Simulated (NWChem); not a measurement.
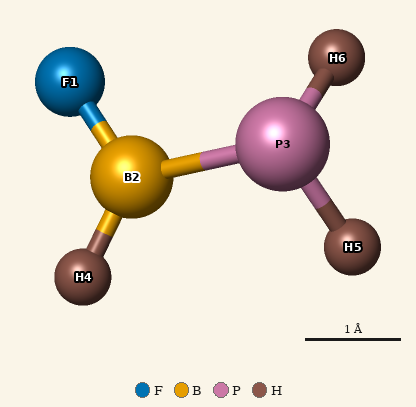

**Figure 1.** The structure (ball-and-stick view, seen at a tilt; atoms are numbered from 1 in the order of the input). Bond lengths as drawn: B–F 1.32 Å, B–H 1.17 Å, B–P 1.89 Å and H–P 1.38 Å.

# GW calculation, with input and output: BPH3F

BPH3F, computed with G0W0 (M08-HX)/def2-SVP, RKS (NWChem 7.3.0).

The geometry comes from this level: GFN2-xTB.

The program's output
```
Northwest Computational Chemistry Package (NWChem) 7.3.0
             --------------------------------------------------------

           Job information
           ---------------

    nwchem branch   = 7.3.0
    use scalapack   = T
    input           = bfh3p.nw
    prefix          = bfh3p.
    data base       = ./bfh3p.db
    status          = startup
    nproc           =        1

           Memory information
           ------------------

    heap     =     72089598 doubles =      550.0 Mbytes
    stack    =     72089595 doubles =      550.0 Mbytes
    global   =    144179200 doubles =     1100.0 Mbytes (distinct from heap & stack)
    total    =    288358393 doubles =     2200.0 Mbytes
    verify   = yes
    hardfail = no

           Directory information
           ---------------------

  0 permanent = .
  0 scratch   = .

                                NWChem Input Module
                                -------------------

 Scaling coordinates for geometry "geometry" by  1.889725989
 (inverse scale =  0.529177249)

                             Geometry "geometry" -> ""
                             -------------------------

 Output coordinates in angstroms (scale by  1.889725989 to convert to a.u.)

  No.       Tag          Charge          X              Y              Z
 ---- ---------------- ---------- -------------- -------------- --------------
    1 F                    9.0000     0.00000000     0.00000000     0.00000000
    2 B                    5.0000     0.00000000     0.00000000     1.31542800
    3 P                   15.0000     1.64617514     0.00000000     2.23933779
    4 H                    1.0000    -1.04251233     0.11520494     1.84323744
    5 H                    1.0000     1.30778282    -0.88095163     3.24568557
    6 H                    1.0000     2.31380946    -0.92746663     1.46399141

      Atomic Mass
      -----------

      F                 18.998400
      B                 11.009310
      P                 30.973760
      H                  1.007825

 Effective nuclear repulsion energy (a.u.)      89.4281286644

            Nuclear Dipole moment (a.u.)
            ----------------------------
        X                 Y               Z
 ---------------- ---------------- ----------------
    51.5360536309    -3.1997092382    88.2882273858

                                Z-matrix (user)
                                --------

 Units are Angstrom for bonds and degrees for angles

      Type          Name      I     J     K     L     M      Value
      ----------- --------  ----- ----- ----- ----- ----- ----------
    1 Stretch      r2          2     1                       1.31543
    2 Stretch      r3          3     2                       1.88772
    3 Bend         a3          3     2     1               119.30316
    4 Stretch      r4          4     2                       1.17418
    5 Bend         a4          4     2     1               116.71258
    6 Torsion      d4          4     2     1     3         173.69400
    7 Stretch      r5          5     3                       1.37961
    8 Bend         a5          5     3     2                98.22823
    9 Torsion      d5          5     3     2     4          46.94983
   10 Stretch      r6          6     3                       1.38098
   11 Bend         a6          6     3     5                95.69736
   12 Torsion      d6          6     3     5     2         -99.40953

            XYZ format geometry
            -------------------
     6
 geometry
 F                     0.00000000     0.00000000     0.00000000
 B                     0.00000000     0.00000000     1.31542800
 P                     1.64617514     0.00000000     2.23933779
 H                    -1.04251233     0.11520494     1.84323744
 H                     1.30778282    -0.88095163     3.24568557
 H                     2.31380946    -0.92746663     1.46399141

 ==============================================================================
                                internuclear distances
 ------------------------------------------------------------------------------
       center one      |      center two      | atomic units |  angstroms
 ------------------------------------------------------------------------------
    2 B                |   1 F                |     2.48580  |     1.31543
    3 P                |   2 B                |     3.56728  |     1.88772
    4 H                |   2 B                |     2.21887  |     1.17418
    5 H                |   3 P                |     2.60708  |     1.37961
    6 H                |   3 P                |     2.60966  |     1.38098
 ------------------------------------------------------------------------------
                         number of included internuclear distances:          5
 ==============================================================================

 ==============================================================================
                                 internuclear angles
 ------------------------------------------------------------------------------
        center 1       |       center 2       |       center 3       |  degrees
 ------------------------------------------------------------------------------
    1 F                |   2 B                |   3 P                |   119.30
    1 F                |   2 B                |   4 H                |   116.71
    3 P                |   2 B                |   4 H                |   123.66
    2 B                |   3 P                |   5 H                |    98.23
    2 B                |   3 P                |   6 H                |    98.44
    5 H                |   3 P                |   6 H                |    95.70
 ------------------------------------------------------------------------------
                            number of included internuclear angles:          6
 ==============================================================================

                      Basis "ao basis" -> "" (spherical)
                      -----
  [basis functions not shown]

 Summary of "ao basis" -> "" (spherical)
 ------------------------------------------------------------------------------
       Tag                 Description            Shells   Functions and Types
 ---------------- ------------------------------  ------  ---------------------
 F                          def2-SVP                 6       14   3s2p1d
 B                          def2-SVP                 6       14   3s2p1d
 P                          def2-SVP                 8       18   4s3p1d
 H                          def2-SVP                 3        5   2s1p

                      Basis "ri basis" -> "" (spherical)
                      -----
  [basis functions not shown]

 Summary of "ri basis" -> "" (spherical)
 ------------------------------------------------------------------------------
       Tag                 Description            Shells   Functions and Types
 ---------------- ------------------------------  ------  ---------------------
 F                       cc-pVTZ-RIFIT              23       81   8s6p5d3f1g
 B                       cc-pVTZ-RIFIT              23       81   8s6p5d3f1g
 P                       cc-pVTZ-RIFIT              32      122   10s8p7d5f2g
 H                       cc-pVTZ-RIFIT              10       30   4s3p2d1f

                                 NWChem GW Module
                                 ----------------

                                 NWChem DFT Module
                                 -----------------

 Summary of "ao basis" -> "ao basis" (spherical)
 ------------------------------------------------------------------------------
       Tag                 Description            Shells   Functions and Types
 ---------------- ------------------------------  ------  ---------------------
 F                          def2-SVP                 6       14   3s2p1d
 B                          def2-SVP                 6       14   3s2p1d
 P                          def2-SVP                 8       18   4s3p1d
 H                          def2-SVP                 3        5   2s1p

  Caching 1-el integrals

            General Information
            -------------------
          SCF calculation type: DFT
          Wavefunction type:  closed shell.
          No. of atoms     :     6
          No. of electrons :    32
           Alpha electrons :    16
            Beta electrons :    16
          Charge           :     0
          Spin multiplicity:     1
          Use of symmetry is: off; symmetry adaption is: off
          Maximum number of iterations:  50
          This is a Direct SCF calculation.
          AO basis - number of functions:    61
                     number of shells:    29
          Convergence on energy requested:  1.00D-05
          Convergence on density requested:  1.00D-05
          Convergence on gradient requested:  5.00D-04

              XC Information
              --------------
                       M08-HX Method XC Functional
                     Hartree-Fock (Exact) Exchange  0.522
                        M08-HX gradient correction  1.000
                      M08-HX Correlation Potential  1.000

             Grid Information
             ----------------
          Grid used for XC integration:  fine
          Radial quadrature: Mura-Knowles
          Angular quadrature: Lebedev.
          Tag              B.-S. Rad. Rad. Pts. Rad. Cut. Ang. Pts.
          ---              ---------- --------- --------- ---------
          F                   0.50       70          10.0       590
          B                   0.85       70           9.0       590
          P                   1.00      123           9.0       770
          H                   0.35       60          10.0       590
          Grid pruning is: on
          Number of quadrature shells:   443
          Spatial weights used:  Erf1

          Convergence Information
          -----------------------
          Convergence aids based upon iterative change in
          total energy or number of iterations.
          Levelshifting, if invoked, occurs when the
          HOMO/LUMO gap drops below (HL_TOL):  1.00D-02
          DIIS, if invoked, will attempt to extrapolate
          using up to (NFOCK): 10 stored Fock matrices.

                    Damping(90%)  Levelshifting(0.5)       DIIS
                  --------------- ------------------- ---------------
          dE  on:    start            ASAP                start
          dE off:    5 iters         50 iters            50 iters

      Screening Tolerance Information
      -------------------------------
          Density screening/tol_rho:  1.00D-10
          AO Gaussian exp screening on grid/accAOfunc:  12
          CD Gaussian exp screening on grid/accCDfunc:  20
          XC Gaussian exp screening on grid/accXCfunc:  20
          Schwarz screening/accCoul:  1.00D-08

      Superposition of Atomic Density Guess
      -------------------------------------

 Sum of atomic energies:        -465.83200339

      Non-variational initial energy
      ------------------------------

 Total energy =    -466.774563
 1-e energy   =    -821.610356
 2-e energy   =     265.407665
 HOMO         =      -0.288856
 LUMO         =       0.014031

   Time after variat. SCF:      0.1

     ---------------------------------------------
      Total Density - Mulliken Population Analysis
     ---------------------------------------------

    Atom       Charge   Shell Charges
 -----------   ------   -------------------------------------------------------
    1 F    9     9.35   1.99  1.15  0.72  3.51  1.97  0.00
    2 B    5     4.52   1.99  0.86  0.21  1.11  0.24  0.11
    3 P   15    15.16   2.00  1.99  1.15  0.50  5.94  1.48  2.03  0.06
    4 H    1     1.09   0.74  0.34  0.01
    5 H    1     0.94   0.65  0.26  0.02
    6 H    1     0.94   0.65  0.27  0.02
   Time prior to 1st pass:      0.1

 Grid_pts file          = ./bfh3p.gridpts.0
 Record size in doubles =  12289        No. of grid_pts per rec  =   3070
 Max. records in memory =    124        Max. recs in file   = *********

           Memory utilization after 1st SCF pass:
           Heap Space remaining (MW):       37.01            37008334
          Stack Space remaining (MW):       72.09            72089084

   convergence    iter        energy       DeltaE   RMS-Dens  Diis-err    time
 ---------------- ----- ----------------- --------- --------- ---------  ------
 d=90,ls=0.0,diis     1   -467.5659026008 -5.57D+02  1.40D-02  3.89D-01     0.7
 d=90,ls=0.0,diis     2   -467.5727245956 -6.82D-03  8.25D-03  2.70D-01     1.3
 d=90,ls=0.0,diis     3   -467.5772496095 -4.53D-03  8.20D-03  2.25D-01     1.9
 d=90,ls=0.0,diis     4   -467.5814618207 -4.21D-03  7.48D-03  1.84D-01     2.5
 d=90,ls=0.0,diis     5   -467.5852026852 -3.74D-03  6.76D-03  1.49D-01     3.0
  Resetting Diis
 d= 0,ls=0.0,diis     6   -467.5885072841 -3.30D-03  6.10D-03  1.21D-01     3.6
 d= 0,ls=0.0,diis     7   -467.6158108278 -2.73D-02  9.84D-05  1.45D-05     4.2
 d= 0,ls=0.0,diis     8   -467.6158132014 -2.37D-06  3.08D-05  5.88D-06     4.7
 d= 0,ls=0.0,diis     9   -467.6158137060 -5.05D-07  1.44D-05  1.11D-06     5.3
 d= 0,ls=0.0,diis    10   -467.6158138203 -1.14D-07  4.31D-06  2.57D-08     5.9

         Total DFT energy =     -467.615813820259
      One electron energy =     -823.512760612130
           Coulomb energy =      305.311696864247
    Exchange-Corr. energy =      -38.842878736749
 Nuclear repulsion energy =       89.428128664373

 Numeric. integr. density =       31.999999537014

     Total iterative time =      5.7s

     ---------------------------------------------
      Total Density - Mulliken Population Analysis
     ---------------------------------------------

    Atom       Charge   Shell Charges
 -----------   ------   -------------------------------------------------------
    1 F    9     9.12   1.99  1.11  0.75  3.37  1.89  0.01
    2 B    5     4.79   1.99  0.82  0.14  1.47  0.25  0.13
    3 P   15    15.07   2.00  1.98  1.14  0.54  5.93  1.55  1.85  0.10
    4 H    1     1.05   0.75  0.28  0.01
    5 H    1     0.99   0.73  0.24  0.02
    6 H    1     0.98   0.73  0.24  0.02

     -------------------------------------------
      Total Density - Lowdin Population Analysis
     -------------------------------------------

    Atom       Charge   Shell Charges
 -----------   ------   -------------------------------------------------------
    1 F    9     8.96   1.98  0.97  0.71  3.22  2.09  0.01
    2 B    5     5.14   1.97  0.56  0.29  1.34  0.67  0.30
    3 P   15    14.77   2.00  1.94  0.82  0.52  5.82  1.59  1.96  0.13
    4 H    1     1.06   0.66  0.36  0.03
    5 H    1     1.03   0.64  0.35  0.05
    6 H    1     1.03   0.64  0.35  0.05

 center of mass
 --------------
 x =   1.58215404 y =  -0.05038278 z =   2.67041517

 moments of inertia (a.u.)
 ------------------
         229.896240117150           7.199999759493        -157.874235923688
           7.199999759493         392.978326951559           5.801696156302
        -157.874235923688           5.801696156302         174.630575032828

     Multipole analysis of the density
     ---------------------------------

     L   x y z        total         alpha         beta         nuclear
     -   - - -        -----         -----         ----         -------
     0   0 0 0     -0.000000    -16.000000    -16.000000     32.000000

     1   1 0 0     -0.060762    -25.798408    -25.798408     51.536054
     1   0 1 0     -0.334286      1.432712      1.432712     -3.199709
     1   0 0 1      0.238373    -44.024927    -44.024927     88.288227

     2   2 0 0    -19.893834    -97.079513    -97.079513    174.265192
     2   1 1 0     -1.460914      5.372808      5.372808    -12.206530
     2   1 0 1     -0.892887   -109.373876   -109.373876    217.854865
     2   0 2 0    -18.601121    -12.245871    -12.245871      5.890622
     2   0 1 1     -1.700537      6.300333      6.300333    -14.301202
     2   0 0 2    -18.895352   -187.905419   -187.905419    356.915487

                             ***********************
                             ***        GW       ***
                             ***********************

                 Memory Information
                 ------------------
          Available GA per process is          1100.0 MBs
          Available stack per process is        550.0 MBs
          Available heap per process is         293.9 MBs

          Peak memory in Initialization
              Peak GA per process is                  4.0 MBs
              Peak stack per process is               0.0 MBs
              Peak heap per process is                4.3 MBs
              Memory not in MA per process            0.0 MBs

          Peak memory in AFF Calculation
              Peak GA per process is                  8.9 MBs
              Peak stack per process is               4.0 MBs
              Peak heap per process is                0.0 MBs
              Memory not in MA per process            4.0 MBs

          Computing 2-center integrals
          Computing Inverse Cholesky factor
          Computing 3-center integrals
          Computing V_xc ...

 Grid_pts file          = ./bfh3p.gridpts.0
 Record size in doubles =  12289        No. of grid_pts per rec  =   3070
 Max. records in memory =    124        Max. recs in file   = *********

          Computing Sigma_x
          Computing RPA polarizability
          Solving quasiparticle equations

                  Alpha Orbitals
          State     Energy (eV)     Error (eV)
          -----------------------------------
@GW        14        -13.764           0.003
@GW        15        -11.913           0.003
@GW        16         -9.801           0.002
@GW        17          1.614           0.004

   Applying  -1.0203 eV scissor-shift to rest of particle states

   Applying   1.7612 eV scissor-shift to rest of hole states

  Exact exchange energy   =          -37.644505208178
 RPA correlation energy   =           -0.566555792080
  GM correlation energy   =           -0.332680243546

       Total RPA energy   =         -466.983948156907
        Total GM energy   =         -466.750072608372

     GW Timing Statistics
   ------------------------
   Init.   :          0.1s
     ERIs  :          0.2s
     Distr.:          0.0s
     Vxc   :          0.7s
   Sigma_x :          0.0s
   RPA     :          0.1s
   Wmn     :          0.0s
   Sigma_c :          0.0s
   GW total:          1.1s

 Task  times  cpu:        6.9s     wall:        6.9s
 Total times  cpu:        6.9s     wall:        6.9s
```

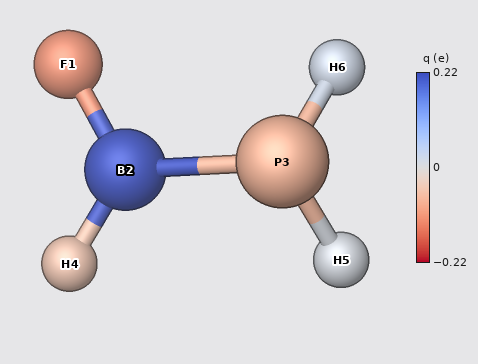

**Figure 2.** Mulliken charges, as the colour of each atom (ball-and-stick view, seen at a tilt; atoms are numbered from 1 in the order of the input). By element: F −0.12, B +0.21, P −0.07 and H −0.05 to +0.02 e.

This output came from the following input.

The input
```
START bfh3p
memory 2200 mb
GEOMETRY units angstroms noautosym nocenter
zmatrix
  F
  B 1 r2
  P 2 r3 1 a3
  H 2 r4 1 a4 3 d4
  H 3 r5 2 a5 4 d5
  H 3 r6 5 a6 2 d6
variables
  r2 1.315428
  r3 1.887724
  a3 119.30316
  r4 1.174175
  a4 116.71258
  d4 173.694
  r5 1.379609
  a5 98.22823
  d5 46.94983
  r6 1.380975
  a6 95.69736
  d6 -99.40953
end
END
BASIS spherical
F library def2-SVP
B library def2-SVP
P library def2-SVP
H library def2-SVP
END
BASIS "ri basis" spherical bse
F library cc-pVTZ-RIFIT
B library cc-pVTZ-RIFIT
P library cc-pVTZ-RIFIT
H library cc-pVTZ-RIFIT
END
DFT
xc m08-hx
grid fine
convergence energy 1e-05 damp 90 ncydp 5
direct
maxiter 50
mulliken
noprint "final vectors analysis"
END
GW
method analytic
states alpha occ 3 vir 1
rpa
END
TASK dft gw
```

Run as:
```bash
nwchem bfh3p.nw > bfh3p.out
```

Summary

```tsv
quantity	value
outcome	converged
total energy	−467.615814 hartree
basis functions	61
dipole moment	1.05 D
hardware	1 thread of INTEL XEON PLATINUM @ 2.30GHz (Emerald Rapids), 24 GiB of memory available, shared host
wall time	7.5 s
peak memory	0.14 GiB
```

Settings chosen away from the usual ones: damping set to 90.
